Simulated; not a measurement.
# ZrNbBN, from a guessed structure to a relaxed one, part 2 of 2

Starting from a made-up structure for ZrNbBN, the aim is the relaxed cell, its shortest contacts and, where a second run follows, its electronic structure.

DFT, PBE, plane-wave PAW, files of the set soft_1, scalar-relativistic, no spin, cell and ions relaxed at zero pressure; PAW set soft_1 (the session's first sound run).

So far: The starting structure; Relaxation of the guess. The relaxed cell has a = 3.264, c = 16.109 Å (conventional setting).

## (3) Electronic structure of the relaxed cell

A second self-consistent run takes a narrower smearing and the mesh shown in its input; the bands follow along the standard path of the relaxed lattice.

This step: DFT, PBE, plane-wave PAW, files of the set soft_1, scalar-relativistic, no spin, bands and density of states at the relaxed cell; PAW set soft_1.

File input.yaml:

```yaml
crystal:
  lattice:
    - [1.6318998668, 0.9421778276, 5.3697762804]
    - [-1.6318998668, 0.9421778276, 5.3697762804]
    - [0.0, -1.8843556547, 5.3697762805]
  atoms:
    - { symbol: Nb, position: [0.7507782494, 0.7507782494, 0.7507782494] }
    - { symbol: Zr, position: [0.2483636335, 0.2483636335, 0.2483636335] }
    - { symbol: "N", position: [0.4974568874, 0.4974568874, 0.4974568874] }
    - { symbol: B, position: [0.0045012027, 0.0045012027, 0.0045012027] }
kpoints:
  mp_grid: { grid: [12, 12, 12] }
  band_path:
    path:
      - [[0.0, 0.0, 0.0], [0.5, 0.0, 0.0], [0.5, 0.18719067, -0.18719067]]
      - [[0.81280933, 0.5, 0.18719067], [0.5, 0.5, 0.5], [0.0, 0.0, 0.0], [0.34359534, 0.0, -0.34359534]]
      - [[0.65640466, 0.34359534, 0.0], [0.5, 0.5, 0.0], [0.65640466, 0.65640466, 0.18719067], [0.5, 0.5, 0.5]]
      - [[0.5, 0.0, 0.0], [0.81280933, 0.34359534, 0.34359534]]
    npoints: 8
scf:
  occupations: { method: fermi_dirac, width: 0.03 }
  n_extra_bands: 8
hamiltonian:
  xc: pbe
  pseudopotentials: { kind: paw, paw: { folder: soft_1 } }
output:
  forces: true
  stress: true
  write_bands: true
  dos: { projected: true }
  write_density: true
  write_potential: true
  elf: true
  volumetric_format: npy
```

Started as:

```sh
$ dft run input.yaml --threads 4 --pin off --max-ram 8192MiB --backend cpu --events-out ev --progress --plain --runs-dir out
```

Numbers of over 12 decimals in the logs are rounded to 6 here.

Log:

```text
[...]
Crystal: 4 atoms, lattice volume = 49.537 Å³
Basis set: ecut = 420 eV, 1007 PW (Γ), FFT grids on a1−a2, a2, −a2+a3, exchange–correlation on 48×80×48 points (8 copies of the dense FFT grid, shifted against one another)
Bands: 25, of which v1, the nominal top of the filled ones, is band 17 counted from 1 (16 counted from 0)
Symmetry: 6 space group operations
[...]
k-points: 189 of 1728 (time reversal used)
[...]
SCF iter   1: F=—  HF=-9286.545550 eV  |F-HF|=—  |Δ(HF+E_count)|=         —  Δρ=1.44e-1  dr2=3.12e1  ethr=3.10e-3  ⟨swp⟩=6.0  Hψ=20210  notcnv=0
[...]
SCF iter   9: F=-9279.994559 eV  HF=-9279.994559 eV  |F-HF|=1.31e-8  |Δ(HF+E_count)|=   1.65e-8  Δρ=5.12e-6  dr2=2.00e-8  ethr=3.03e-10  ⟨swp⟩=14.0  Hψ=32603  notcnv=0
SCF 1 converged in 9 iterations: F = -9279.994559 eV  dr2 = 2.00e-8
[...]
NSCF: frozen V_eff on 76 k-points
SCF converged after 9 iterations
Free energy (F): -9279.994559 eV
[...]
Internal energy: -9279.990414 eV  (E = F + TS)
E sigma→0 (E₀):  -9279.992487 eV
Entropy (-TS):   -0.004145 eV (-1.036 meV/atom)
Fermi energy:    16.363119 eV
[...]
--- Forces (eV/Å), atoms counted from 1 ---
  atom   1  Nb    -0.00000000    -0.00000000    -0.01149797
  atom   2  Zr    -0.00000000     0.00000000     0.01806837
  atom   3  N      0.00000000    -0.00000000    -0.00947026
  atom   4  B     -0.00000000     0.00000000     0.00287778
  max |Σ_I F_I| component: 2.21e-5 eV/Å
--- Stress (GPa, compression-positive) ---
        0.042578       0.000000      -0.000000
        0.000000       0.042578      -0.000000
       -0.000000      -0.000000      -0.080655
  P = ⅓ Tr σ = 0.0015 GPa (0.015 kbar)
--- Band table (eV; the first three rows and the last of 189) ---
  k-point 0: bands = [... 13 lower, 15.8038, 15.9399, 15.9399, 16.3085, 16.7363, 16.7363, 17.8498, 17.8498, ... 4 higher]
  k-point 1: bands = [... 13 lower, 15.1422, 15.6128, 15.6748, 16.0598, 16.9477, 17.0106, 18.1673, 18.5741, ... 4 higher]
  k-point 2: bands = [... 13 lower, 14.1233, 14.8049, 15.2880, 16.0295, 17.3753, 17.6167, 18.5786, 18.7932, ... 4 higher]
  k-point 188: bands = [... 13 lower, 13.0051, 14.7516, 14.7516, 16.8818, 16.8818, 17.3713, 17.9967, 18.2587, ... 4 higher]
```

Run time: 8.3 s. Hardware: 4 threads of Arm Neoverse V2, shared host; peak memory 0.55 GiB; 32 s of CPU time.

In the SCF lines HF is the Harris–Foulkes energy and dr2 the Hartree energy of the density residual, in eV; the loop may stop once dr2 is under the threshold and the program's other checks hold. Hψ counts applications of the Hamiltonian.

This step gave:

- free energy: -9279.9946 eV
- energy at zero smearing: -9279.9925 eV
- smearing term TS: 0.004145 eV
- pressure: 0.001500 GPa

bands.tsv at the labelled points (eV, zero at the Fermi level; the bands that come nearest the Fermi level along the path):

| point | band 14 | band 15 | band 16 | band 17 | band 18 | band 19 | band 20 | band 21 |
| --- | --- | --- | --- | --- | --- | --- | --- | --- |
| Γ | -0.56 | -0.42 | -0.42 | -0.05 | 0.37 | 0.37 | 1.49 | 1.49 |
| L | -3.91 | -2.78 | -1.48 | -0.05 | 0.80 | 2.48 | 2.94 | 4.38 |
| B1 | -3.23 | -2.81 | -2.20 | 0.64 | 1.62 | 2.24 | 3.51 | 3.68 |
| B | -3.23 | -2.81 | -2.20 | 0.64 | 1.62 | 2.24 | 3.51 | 3.68 |
| Z | -3.36 | -1.61 | -1.61 | 0.52 | 0.52 | 1.01 | 1.63 | 1.90 |
| Γ | -0.56 | -0.42 | -0.42 | -0.05 | 0.37 | 0.37 | 1.49 | 1.49 |
| X | -3.25 | -2.78 | -2.23 | 0.75 | 1.79 | 2.12 | 3.34 | 3.79 |
| Q | -3.25 | -2.78 | -2.23 | 0.75 | 1.79 | 2.12 | 3.34 | 3.79 |
| F | -3.05 | -2.63 | -0.84 | -0.44 | 2.37 | 2.70 | 3.18 | 3.69 |
| P1 | -3.06 | -2.80 | -0.82 | -0.64 | 2.34 | 2.42 | 3.36 | 3.37 |
| Z | -3.36 | -1.61 | -1.61 | 0.52 | 0.52 | 1.01 | 1.63 | 1.90 |
| L | -3.91 | -2.78 | -1.48 | -0.05 | 0.80 | 2.48 | 2.94 | 4.38 |
| P | -3.06 | -2.80 | -0.82 | -0.64 | 2.34 | 2.42 | 3.36 | 3.37 |

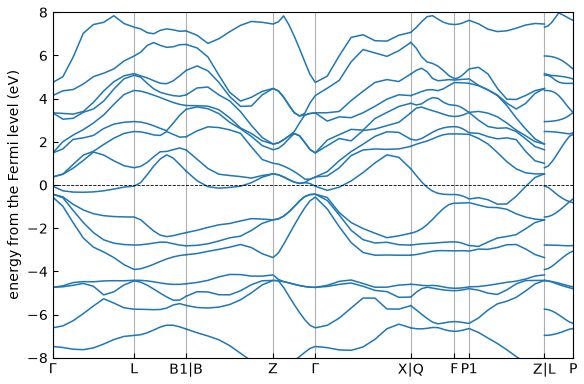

Bands along the path. 9 bands lie wholly below the window drawn.

States per cell as run, both spins, in windows of 1 eV, from dos.tsv (zero at the Fermi level):

```
from  to  total
  -8  -7   1.10
  -7  -6   1.08
  -6  -5   2.09
  -5  -4   3.65
  -4  -3   1.38
  -3  -2   2.80
  -2  -1   1.71
  -1   0   1.13
   0   1   1.39
   1   2   2.23
   2   3   3.44
   3   4   3.05
```

Below -8 eV lie 18.1 more states.

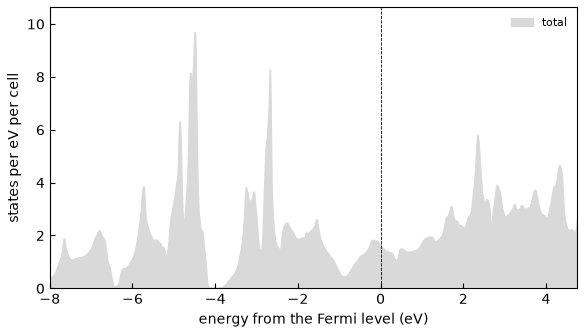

Total density of states, smoothed over about 0.04 eV.

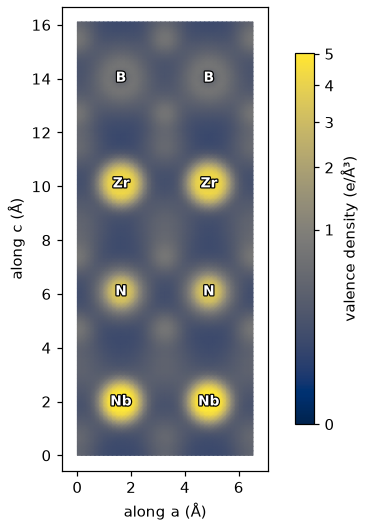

Valence density in the ac plane of the conventional cell at fractional y = 0.000, with atoms of Nb and Zr and N and B within 0.2 Å of it. It is the smooth field of the valence electrons, not physical close to the nuclei. The map starts off the cell's origin, so that atoms lie inside it. The colour scale is stretched toward low values.

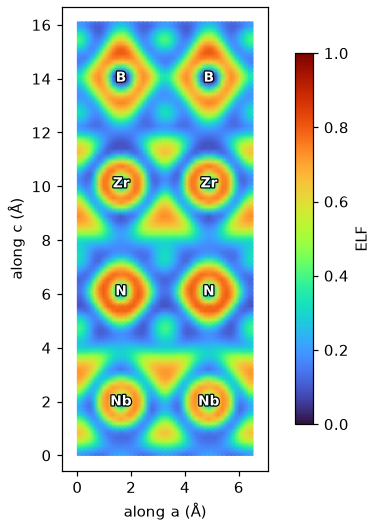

ELF in the ac plane of the conventional cell at fractional y = 0.000, with atoms of Nb and Zr and N and B within 0.2 Å of it. It is the smooth field of the valence electrons, not physical close to the nuclei. The map starts off the cell's origin, so that atoms lie inside it.

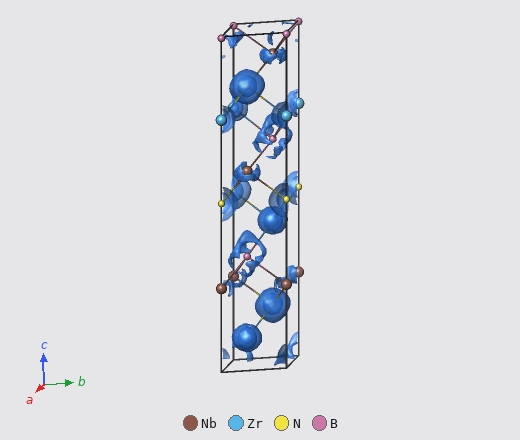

Surface of ELF = 0.73. Bonds to atoms that aren't drawn are left out.

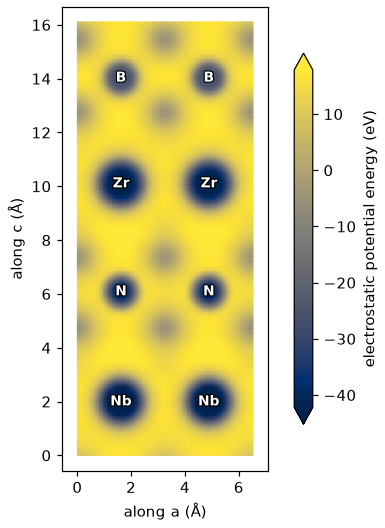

Electrostatic potential energy in the ac plane of the conventional cell at fractional y = 0.000, with atoms of Nb and Zr and N and B within 0.2 Å of it. With pseudopotentials it is smooth inside the atoms' cores, unlike the true potential. The map starts off the cell's origin, so that atoms lie inside it.

## (4) Results

```json
{"space group, relaxed": "R3m", "conventional cell": "a = 3.264, b = 3.264, c = 16.109 Å; α = 90.0°, β = 90.0°, γ = 120.0°", "volume per atom": "12.38 Å³ (guess 10.97)"}
```

What this shows: ZrNbBN relaxes to R3m with a = 3.264, b = 3.264 and c = 16.109 Å. The guessed volume was 11 % too small. The space group R3m was held in the relaxation, so the end point is a stationary structure within it and may be a saddle against distortions or other arrangements. Bands cross the Fermi level, so it is a metal or semimetal at this level. The electron count is odd, which forces that without spin polarisation or a larger cell. On the 12×12×12 mesh with the narrower smearing (relaxed on 10×10×10) the largest force component is 0.018 eV/Å and the largest stress component is 0.081 GPa, against the relaxation's thresholds of 0.015 eV/Å and 0.05 GPa. The cutoff wasn't tested. No dispersion term is used, so weakly bound directions may come out too long. The runs have no spin, and magnetism wasn't tested. Nothing here tests whether the compound is stable against decomposition.

[Logs are printed without paths, hosts, clocks, repeated set-up lines and the standing remarks that a program may print on its own settings, such as how far it seeks lower states.]

[Hosts, paths, dates, database ids (printed as entryN), source tags and the programs' standing remarks are cut or masked in the printed files.]
